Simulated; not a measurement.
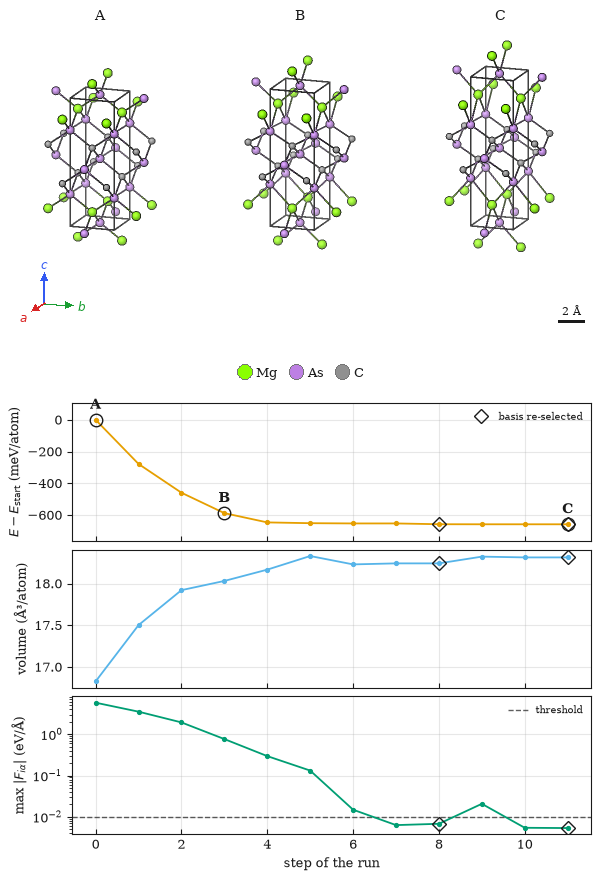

Frames of a relaxation of solid MgAs2C (a generated structure, set up in P-4m2), marked on the history of the run. A ball-and-stick model of the cell of the calculation, seen slightly off an axis.

Level of theory: DFT, PBEsol, plane waves, PAW.

The input:
```yaml
crystal:
  lattice:
    - [3.6239384248, 0.0, 0.0]
    - [0.0, 3.6239384248, 0.0]
    - [0.0, 0.0, 10.2500457391]
  atoms:
    - { symbol: Mg, position: [0.5, 0.0, 0.875] }
    - { symbol: As, position: [0.5, 0.5, 0.0] }
    - { symbol: Mg, position: [0.0, 0.5, 0.125] }
    - { symbol: As, position: [0.0, 0.0, 0.25] }
    - { symbol: C, position: [0.5, 0.0, 0.375] }
    - { symbol: As, position: [0.5, 0.5, 0.5] }
    - { symbol: C, position: [0.0, 0.5, 0.625] }
    - { symbol: As, position: [0.0, 0.0, 0.75] }
kpoints:
  mp_grid: { grid: [6, 6, 2] }
hamiltonian:
  xc: pbesol
scf:
  occupations: { method: fermi_dirac, width: 0.03 }
relax:
  f_tol: 0.01
  cell: {}
  max_steps: 120
```

Launched with:
```bash
dft run input.yaml --threads 4 --pin off --max-ram 4608MiB --backend cpu --events-out ev --progress --plain --runs-dir out
```

> Describe the path.

The largest moves relative to the cell, 0.85 Å, are those of As4 and As8. As4 goes along +c. By element the largest moves are As 0.85 Å, C 0.44 Å, Mg 0.35 Å. The drawn cell changes as follows: a = b 3.624 → 3.506 Å (−3.2 %), c 10.250 → 11.916 Å (+16.2 %); the volume changes by +8.8 %. Among the contacts that change: Mg1–As8 2.219 → 2.652 Å, As4–As6 3.624 → 3.271 Å, As2–Mg3 2.219 → 2.538 Å, As6–C7 2.219 → 2.042 Å. Bond angles that change, for instance: Mg1–As8–Mg1 109.5° → 82.8°, As8–Mg1–As8 109.5° → 82.8°, As2–Mg1–As2 109.5° → 87.4°. The space group stays P-4m2 (No. 115). After 9 accepted moves (11 points after the start) the energy has fallen by 658 meV per atom. The largest force component goes from 5.8 to 0.0053 eV/Å. Pressure: 14.84 GPa at the start and 0.01 GPa at the end. At 2 points the geometry stayed and the basis and grid were re-selected for the new cell (energy shift of 5.0 meV per atom at most each time). The run took 43 s on 4 threads of Arm Neoverse V2, on a shared host, peak memory 0.49 GiB. Energy changes below include the shifts from bases selected anew. From step 0 to 3: As atoms move most (0.62 Å), volume +7.2 %, energy −588 meV per atom. From step 3 to 11: As atoms move most (0.17 Å), volume +1.6 %, energy −70.3 meV per atom.

```tsv
step	E − E(0), meV/atom	largest force component, eV/Å	pressure, GPa	volume, Å³/atom	note
0	0.00	5.8141	14.84	16.827	
1	-278.15	3.5224	7.25	17.502	
2	-459.49	1.9348	3.14	17.921	
3	-588.05	0.7640	1.66	18.031	
4	-646.47	0.2953	0.62	18.167	
5	-651.40	0.1317	-0.24	18.330	
6	-652.99	0.0149	0.04	18.229	
7	-652.99	0.0063	0.00	18.242	
8	-657.98	0.0068	0.33	18.242	same geometry, new basis
9	-658.31	0.0206	-0.04	18.323	
10	-658.32	0.0054	0.01	18.313	
11	-658.36	0.0053	0.01	18.313	same geometry, new basis
```
